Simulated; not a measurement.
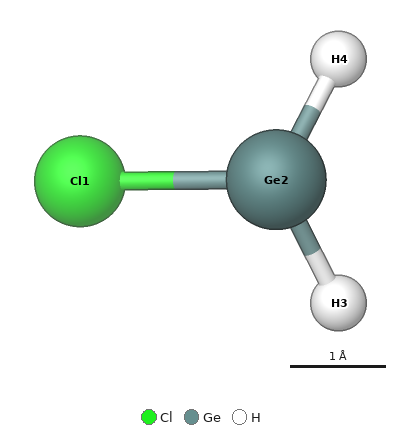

Figure 1. The input geometry (ball-and-stick view, seen on its broad side; atoms are numbered from 1 in the order of the input). Sticks mark near contacts.

GeH₂Cl: nudged elastic band

- system: GeH₂Cl, multiplicity 2
- method: UKS B3LYP-D4/def2-TZVP

It belongs to a series of runs on one base structure; here: band between the two ends. Figures and captions count atoms from 1; the log counts them from 0 in places.

**The input**
```yaml
crystal:
  periodic: [false, false, false]
  atoms:
    - { symbol: Cl, position_ang: [-1.574392, 0.31018, 1.001314] }
    - { symbol: Ge, position_ang: [0.11008, -0.462428, -0.14561] }
    - { symbol: H, position_ang: [0.076395, 0.262905, -1.516768] }
    - { symbol: H, position_ang: [1.387908, -0.110647, 0.661064] }
magnetization:
  spin_polarized: true
  initial_magnetization: 1
basis:
  gaussian: { orbitals: def2-TZVP }
hamiltonian:
  xc: b3lyp
  dispersion: d4
neb:
  order_check: false
  images: 5
  f_tol: 0.03
  max_iterations: 60
  initial_path: idpp
  optimiser: fire
  climbing: immediate
  final_atoms:
    - { symbol: Cl, position_ang: [-1.60876105, 0.11327991, 0.98823832] }
    - { symbol: Ge, position_ang: [0.26284947, 0.41283712, -0.08747987] }
    - { symbol: H, position_ang: [0.01719195, -0.07627646, -1.53930021] }
    - { symbol: H, position_ang: [1.32871063, -0.44983056, 0.63854176] }
```

Hardware: 2 threads of Intel Xeon (Granite Rapids), 16 GiB of memory available, shared host.

Launch command:
```bash
dft run input.yaml --threads 2 --pin off --max-ram 3072MiB --backend cpu --events-out ev --progress --plain --runs-dir out
```

**Output**
```
Engine: dft, x86_64-unknown-linux-gnu
Functional definition: B3LYP
  parameter a0 = 0.2
  parameter ax = 0.72
  parameter ac = 0.81
  exchange = (1 - a0 - ax)*slater_x + ax*b88_x + a0*exact_x
  correlation = (1 - ac)*vwn_rpa_c + ac*lyp_c
740 factors; their error is unknown
mean field evaluation 1: about -69074.5208 eV, gradient 1.5e1 eV
mean field evaluation 2: about -69074.3017 eV, gradient 1.9e1 eV
mean field evaluation 4: about -69075.2142 eV, gradient 6.2e-1 eV
mean field evaluation 8: about -69075.4636 eV, gradient 9.0e-2 eV
mean field evaluation 16: about -69075.4636 eV, gradient 3.5e-5 eV
mean field -69075.46363946 eV, -2538.4764677193 hartree, gradient 3.5e-5 eV, S^2 0.751666; 0 other end points of the search recorded, 0 dependent functions left out
the calculation of the forces begins
reference -69075.46385683 eV, -2538.4764757076 hartree; 26, 25 occupied and 71, 72 virtual orbitals, 740 factors
740 factors; their error is unknown
mean field evaluation 32: about -69075.4636 eV, gradient 3.5e-5 eV
mean field -69075.46363940 eV, -2538.4764677169 hartree, gradient 3.5e-5 eV, S^2 0.751666; 0 other end points of the search recorded, 0 dependent functions left out
[... from here on the field's lines of each further geometry are left out, up to the last ...]
NEB iter   1: max|band force component| = 1.167e0 eV/Å  barrier→ = 0.5972 eV  barrier← = 0.5972 eV  CI = image 3  Δτ_max = 0.0195 Å  (207 SCF iters)
NEB iter   2: max|band force component| = 4.579e-1 eV/Å  barrier→ = 0.5647 eV  barrier← = 0.5647 eV  CI = image 3  Δτ_max = 0.0258 Å  (145 SCF iters)
NEB iter   3: max|band force component| = 4.428e-1 eV/Å  barrier→ = 0.5629 eV  barrier← = 0.5629 eV  CI = image 3  Δτ_max = 0.0019 Å  (149 SCF iters)
NEB iter   4: max|band force component| = 3.783e-1 eV/Å  barrier→ = 0.5610 eV  barrier← = 0.5610 eV  CI = image 3  Δτ_max = 0.0034 Å  (117 SCF iters)
NEB iter   5: max|band force component| = 2.573e-1 eV/Å  barrier→ = 0.5583 eV  barrier← = 0.5583 eV  CI = image 3  Δτ_max = 0.0045 Å  (129 SCF iters)
NEB iter   6: max|band force component| = 1.121e-1 eV/Å  barrier→ = 0.5561 eV  barrier← = 0.5561 eV  CI = image 3  Δτ_max = 0.0047 Å  (141 SCF iters)
NEB iter   7: max|band force component| = 8.116e-2 eV/Å  barrier→ = 0.5555 eV  barrier← = 0.5555 eV  CI = image 3  Δτ_max = 0.0003 Å  (139 SCF iters)
NEB iter   8: max|band force component| = 7.274e-2 eV/Å  barrier→ = 0.5555 eV  barrier← = 0.5555 eV  CI = image 3  Δτ_max = 0.0006 Å  (112 SCF iters)
NEB iter   9: max|band force component| = 5.716e-2 eV/Å  barrier→ = 0.5554 eV  barrier← = 0.5554 eV  CI = image 3  Δτ_max = 0.0009 Å  (115 SCF iters)
NEB iter  10: max|band force component| = 4.221e-2 eV/Å  barrier→ = 0.5553 eV  barrier← = 0.5553 eV  CI = image 3  Δτ_max = 0.0010 Å  (116 SCF iters)
NEB iter  11: max|band force component| = 4.094e-2 eV/Å  barrier→ = 0.5552 eV  barrier← = 0.5552 eV  CI = image 3  Δτ_max = 0.0010 Å  (117 SCF iters)
NEB iter  12: max|band force component| = 3.812e-2 eV/Å  barrier→ = 0.5551 eV  barrier← = 0.5551 eV  CI = image 3  Δτ_max = 0.0010 Å  (115 SCF iters)
NEB iter  13: max|band force component| = 4.021e-2 eV/Å  barrier→ = 0.5551 eV  barrier← = 0.5551 eV  CI = image 3  Δτ_max = 0.0012 Å  (115 SCF iters)
NEB iter  14: max|band force component| = 4.257e-2 eV/Å  barrier→ = 0.5550 eV  barrier← = 0.5550 eV  CI = image 3  Δτ_max = 0.0014 Å  (115 SCF iters)
NEB iter  15: max|band force component| = 3.913e-2 eV/Å  barrier→ = 0.5549 eV  barrier← = 0.5549 eV  CI = image 3  Δτ_max = 0.0016 Å  (115 SCF iters)
NEB iter  16: max|band force component| = 3.834e-2 eV/Å  barrier→ = 0.5548 eV  barrier← = 0.5548 eV  CI = image 3  Δτ_max = 0.0017 Å  (118 SCF iters)
NEB iter  17: max|band force component| = 4.580e-2 eV/Å  barrier→ = 0.5548 eV  barrier← = 0.5548 eV  CI = image 3  Δτ_max = 0.0019 Å  (117 SCF iters)
NEB iter  18: max|band force component| = 4.039e-2 eV/Å  barrier→ = 0.5548 eV  barrier← = 0.5548 eV  CI = image 3  Δτ_max = 0.0004 Å  (115 SCF iters)
NEB iter  19: max|band force component| = 3.165e-2 eV/Å  barrier→ = 0.5547 eV  barrier← = 0.5547 eV  CI = image 3  Δτ_max = 0.0008 Å  (113 SCF iters)
the calculation of the forces begins
reference -69075.36246746 eV, -2538.4727497167 hartree; 26, 25 occupied and 71, 72 virtual orbitals, 740 factors
740 factors; their error is unknown
mean field evaluation 704: about -69074.1525 eV, gradient 1.4e1 eV
mean field -69074.91019246 eV, -2538.4561289171 hartree, gradient 2.1e-5 eV, S^2 0.753655; 1 other end points of the search recorded, 0 dependent functions left out
the calculation of the forces begins
reference -69074.91041881 eV, -2538.4561372352 hartree; 26, 25 occupied and 71, 72 virtual orbitals, 740 factors
NEB iter  20: max|band force component| = 1.685e-2 eV/Å  barrier→ = 0.5547 eV  barrier← = 0.5547 eV  CI = image 3  Δτ_max = 0.0000 Å  (270 SCF iters)
```

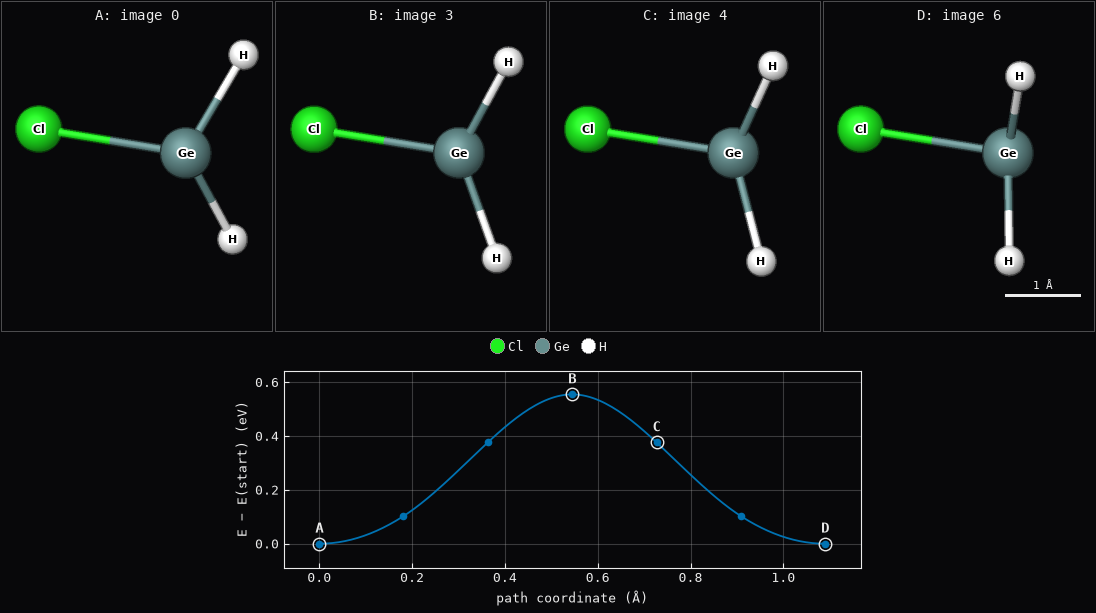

Figure 2. Images of the last band (counted from 0; ball-and-stick, seen at a tilt) above the energy along the path; the line is a cubic interpolation that uses the forces. The highest image is number 3, 0.555 eV above the start and 0.555 eV above the end (the climbing image); start and end have the same energy. The path is 1.09 Å long. The band converged in 20 iterations.

```
Total energy: -69075.01574820 eV, -2538.4600080191 hartree
Atom 0 at    -1.664068    -0.134242     0.979089 Å, force     0.004289     0.000348    -0.002523 eV/Å
Atom 1 at     0.183759     0.014826    -0.108119 Å, force     0.001492     0.000111    -0.000879 eV/Å
Atom 2 at     0.042241     0.258495    -1.594397 Å, force    -0.000410    -0.000936     0.005820 eV/Å
Atom 3 at     1.438059    -0.139070     0.723428 Å, force    -0.005371     0.000477    -0.002418 eV/Å
Dipole moment:     0.297192     0.023976    -0.174860 e Å
this run last wrote the band of iteration 20 to [file]
```

**The last band as extended XYZ (Å, eV, eV/Å)**
```
4
Properties=species:S:1:pos:R:3:forces:R:3 image=0 energy=-69075.57026
Cl   -1.5744    0.3102    1.0013    0.0044  -0.0028  -0.0031
Ge    0.1101   -0.4624   -0.1456   -0.0046   0.0046   0.0035
H     0.0764    0.2629   -1.5168    0.0014  -0.0013   0.0021
H     1.3879   -0.1106    0.6611   -0.0013  -0.0005  -0.0025
4
Properties=species:S:1:pos:R:3:forces:R:3 image=1 energy=-69075.46792
Cl   -1.6299    0.1740    1.0114    0.0992   0.2182  -0.0223
Ge    0.1448   -0.3177   -0.1417   -0.1014  -0.9491  -0.1017
H     0.0592    0.2665   -1.5695    0.0751   0.3444   0.1849
H     1.4258   -0.1228    0.6998   -0.0729   0.3865  -0.0608
4
Properties=species:S:1:pos:R:3:forces:R:3 image=2 energy=-69075.19377
Cl   -1.6560    0.0235    1.0013    0.0312   0.3207   0.0362
Ge    0.1719   -0.1534   -0.1298   -0.0946  -1.3827  -0.1802
H     0.0467    0.2630   -1.5904    0.0566   0.5239   0.1134
H     1.4374   -0.1331    0.7189    0.0067   0.5381   0.0306
4
Properties=species:S:1:pos:R:3:forces:R:3 image=3 energy=-69075.01552
Cl   -1.6641   -0.1342    0.9791    0.0043   0.0003  -0.0025
Ge    0.1838    0.0148   -0.1081    0.0015   0.0001  -0.0009
H     0.0422    0.2585   -1.5944   -0.0004  -0.0009   0.0058
H     1.4381   -0.1391    0.7234   -0.0054   0.0005  -0.0024
4
Properties=species:S:1:pos:R:3:forces:R:3 image=4 energy=-69075.19377
Cl   -1.6607   -0.2911    0.9502    0.0217  -0.3164  -0.0673
Ge    0.1769    0.1815   -0.0754   -0.0534   1.3708   0.2673
H     0.0466    0.2528   -1.5920    0.0408  -0.5343  -0.0586
H     1.4373   -0.1433    0.7172   -0.0091  -0.5201  -0.1414
4
Properties=species:S:1:pos:R:3:forces:R:3 image=5 energy=-69075.46792
Cl   -1.6390   -0.4377    0.9119    0.0929  -0.2027  -0.0907
Ge    0.1547    0.3419   -0.0345   -0.0732   0.9350   0.2045
H     0.0589    0.2426   -1.5734    0.0641  -0.3872   0.0660
H     1.4255   -0.1467    0.6960   -0.0838  -0.3451  -0.1797
4
Properties=species:S:1:pos:R:3:forces:R:3 image=6 energy=-69075.57026
Cl   -1.5895   -0.5550    0.8620    0.0046   0.0035  -0.0022
Ge    0.1265    0.4808    0.0063   -0.0046  -0.0056   0.0018
H     0.0757    0.2239   -1.5231    0.0015   0.0006   0.0026
H     1.3872   -0.1497    0.6548   -0.0014   0.0014  -0.0022
```

**Key numbers**

| quantity | value |
| --- | --- |
| outcome | converged |
| highest image above the start | 0.555 eV |
| highest image above the end | 0.555 eV |
| wall time | 96 s (CPU time 3.1 min) |
| peak memory | 0.24 GiB |

**Remarks**

Whether the highest image is a saddle point, and of what order, was not checked.
